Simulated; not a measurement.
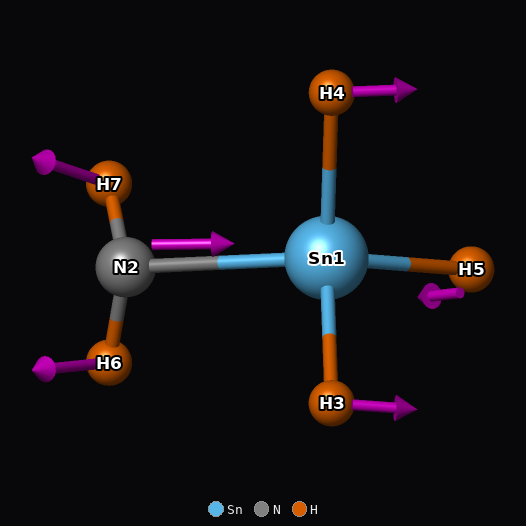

The arrows show one normal mode. Harmonic vibrations computed with RKS PBE0-D4/def2-TZVP, core potentials on Sn at a stationary point of the same level.

> At what wavenumber does it lie?

559 cm⁻¹; it is mode 4 of 15 counted from the lowest.

The PBE0-D4/def2-TZVP vibrational analysis behind this (7 atoms in its input) took 27 s of wall time on 4 threads of Arm Neoverse V2. The host was shared, so the time is rough. The program was a development build.
